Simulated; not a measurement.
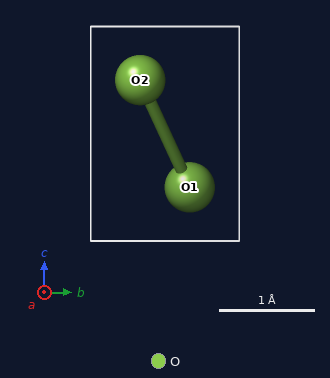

*The structure as given in the input (ball-and-stick view of the cell of the calculation, along the a axis; atoms are numbered from 1 in the order of the input). An atom can appear more than once, as a periodic image.*

Near neighbours in the periodic cell (some may lie outside the picture): O has 6 O at 1.54 Å.

## O: single-point calculation

System: O (P6₃/mmc, 2 atoms in the cell).
Method: DFT, LDA, plane waves, PAW, no spin polarisation.

Figures and captions count atoms from 1; the log counts them from 0 in places.

The program's output:
```
Engine: dft, x86_64-unknown-linux-gnu
Pseudopotentials: kind: paw
Pseudopotential: O, paw, valence charge 6, recommended cutoff 420 eV (normal), O.paw
Functional definition: SPW92
  exchange = slater_x
  correlation = pw_c
Crystal: 2 atoms, lattice volume = 6.374 Å³
Basis set: ecut = 800 eV, 329 PW (Γ)
Bands: 10, of which v1, the nominal top of the filled ones, is band 6 counted from 1 (5 counted from 0)
Symmetry: 24 space group operations
Space group: P63/mmc (ITA 194), of the structure as read, at distance tolerance 1.9e-5 Å
k-points: 240 of 3971
Non-local potential: O, projectors of the file, l = 0: 2, l = 1: 2, l = 2: 1
PAW form: soft (Blöchl's): semilocal exchange-correlation on the pseudo side does not see the compensation charge
PAW frozen core: O, regenerated for the run's functional, and the local potential with it (the file was generated under x = pbe(κ = 0.804, μ = 0.2195149727645171), c = pbe(β = 0.06672455060314922))
PAW one-centre angular grid: O, 110 points (default); XC on 64 Gauss nodes
Initial density: superposition of atomic densities (neutral atoms: chi_scale 0, normalization atom), corrected by the library's trained network
Initial wavefunctions: pseudopotential atomic-orbital guess
Functional: x = slater, c = lda
SCF iter   1: F=—  HF=-1089.856644 eV  |F-HF|=—  |Δ(HF+E_count)|=         —  Δρ=5.45e-2  dr2=7.32e-2  ethr=1.77e-3  ⟨swp⟩=4.7  Hψ=13370  notcnv=0
preconditioner: auto → none  [metal: Δε(μ)=0.048 eV  Ē_g=28.795 eV  σ=0.100 eV  W_gap=0.12  n_scr=2 (ndim 8)  ℏωp=51.0 eV  f_vac=0.000  D(μ)=0.50/eV (n_scr^D=2)  sad-step TF]
SCF iter   2: F=—  HF=-1089.847744 eV  |F-HF|=—  |Δ(HF+E_count)|=   8.90e-3  Δρ=3.95e-2  dr2=3.90e-2  ethr=6.10e-4  ⟨swp⟩=1.1  Hψ=4347  notcnv=0
SCF iter   3: F=—  HF=-1089.836154 eV  |F-HF|=—  |Δ(HF+E_count)|=   1.16e-2  Δρ=2.65e-3  dr2=1.06e-4  ethr=3.25e-4  ⟨swp⟩=2.9  Hψ=4718  notcnv=0
SCF iter   4: F=—  HF=-1089.836193 eV  |F-HF|=—  |Δ(HF+E_count)|=   3.95e-5  Δρ=2.09e-4  dr2=6.53e-7  ethr=8.84e-7  ⟨swp⟩=1.9  Hψ=2826  notcnv=0
SCF iter   5: F=—  HF=-1089.836193 eV  |F-HF|=—  |Δ(HF+E_count)|=   5.20e-8  Δρ=2.65e-5  dr2=1.44e-8  ethr=5.44e-9  ⟨swp⟩=2.0  Hψ=3853  notcnv=0
SCF iter   6: F=-1089.836193 eV  HF=-1089.836193 eV  |F-HF|=5.00e-12  |Δ(HF+E_count)|=   4.62e-9  Δρ=2.44e-6  dr2=5.89e-11  ethr=1.20e-10  ⟨swp⟩=3.1  Hψ=10235  notcnv=0
SCF 1 converged in 6 iterations: F = -1089.836193 eV  dr2 = 5.89e-11
  greatest PAW one-centre occupation: 0.935 electrons in one spin orbital (limit 2), on the O atom at site 1 (counted from 0), in its partial waves of l = 0
SCF converged after 6 iterations
Free energy (F): -1089.836193 eV
Harris-Foulkes:  -1089.836193 eV  (|F-HF|=5.00e-12)
Internal energy: -1089.819441 eV  (E = F + TS)
E sigma→0 (E₀):  -1089.827817 eV
Entropy (-TS):   -0.016752 eV (-8.376 meV/atom)
Fermi energy:    27.550916 eV
--- Per-component energies (eV) ---
  E_band       = 160.157009
  E_kinetic    = 392.942445
  E_local      = -194.330255  (includes V_loc(G=0)·N_el)
  E_nonlocal   = 108.266397
  E_hartree    = 64.607214
  E_xc         = -155.886004
  E_vxc        = -200.702633  (∫ρ·V_xc dr)
  E_paw        = -295.562357  (= ΣΔE_a)
  E_vpaw       = -75.233625  (= ΣTr[D̂ρ^β])
  E_aug_tail   = 0.000302  (compensation charges beyond the density's cutoff)
  E_ewald      = -1010.051026
  E_core_change = 0.193843  (= ΣΔE_core)
  E_smearing   = -0.016752  (= −TS)
  E_closure    = 0.000000  (closes the sum)
  Σ components = -1089.836193   (vs F -1089.836193, Δ=0.00e0)
--- Forces (eV/Å), atoms counted from 1 ---
  atom   1  O     -0.00000000     0.00000000    -0.00000000
  atom   2  O      0.00000000    -0.00000000     0.00000000
  max |Σ_I F_I| component: 7.40e-17 eV/Å
--- Stress (GPa, compression-positive) ---
      888.962189       0.000000      -0.000000
        0.000000     888.962189      -0.000000
       -0.000000      -0.000000     888.965559
  P = ⅓ Tr σ = 888.9633 GPa (8889.633 kbar)
--- Band table (eV; the first three rows and the last of 240) ---
  k-point 0: bands = ["-11.4173", "9.3365", "13.7160", "24.5996", "24.5996", "30.4912", "30.4912", "35.4635", "50.1773", "59.4398"]
  k-point 1: bands = ["-11.2178", "7.2660", "15.8980", "24.7201", "24.7201", "30.3870", "30.3870", "35.2872", "50.4999", "59.6031"]
  k-point 2: bands = ["-10.6199", "4.0846", "19.3779", "25.0735", "25.0735", "30.0745", "30.0745", "34.7584", "51.4943", "60.0659"]
  k-point 239: bands = ["6.6435", "7.8711", "9.3535", "10.5463", "14.1979", "16.3266", "33.4212", "33.5646", "58.3865", "58.4196"]
```

The run was set up as follows.

The input:
```yaml
crystal:
  lattice:
    - [1.8057468285, 0.0, 0.0]
    - [-0.9028734142, 1.5638226263, 0.0]
    - [0.0, 0.0, 2.2571036399]
  atoms:
    - { symbol: O, position: [0.3333333333, 0.6666666667, 0.25] }
    - { symbol: O, position: [0.6666666667, 0.3333333333, 0.75] }
kpoints:
  mp_grid: { grid: [19, 19, 11] }
scf:
  occupations: { method: fermi_dirac, width: 0.1 }
  mixing: { algorithm: msr1, beta: 0.3 }
hamiltonian:
  xc: lda
  pseudopotentials: { kind: paw }
output:
  forces: true
  stress: true
  eigenvalues: true
basis:
  ecutwfc: 800
```

Command:
```bash
dft run input.yaml --threads 1 --pin off --max-ram 2048MiB --backend cpu --events-out ev --progress --plain --runs-dir out
```

Results in brief:

| quantity | value |
| --- | --- |
| outcome | converged |
| space group (tolerance 0.01 Å) | P6₃/mmc (194) |
| electrons treated | 12 |
| free energy | −1089.8362 eV |
| Fermi energy | 27.551 eV |
| pressure | 888.96 GPa |
| largest force (length of the vector) | under 0.001 eV/Å |
| hardware | 1 thread of Intel Xeon @ 2.50GHz (Skylake/Cascade Lake), 32 GiB of memory available, shared host |
| wall time | 2.2 s |
| peak memory | 0.35 GiB |

Remarks:

Settings noted for this run: scf.mixing.algorithm = "msr1", scf.mixing.beta = 0.3. The cell is under a pressure of 889 GPa at this level, so it is not at its volume of zero pressure.
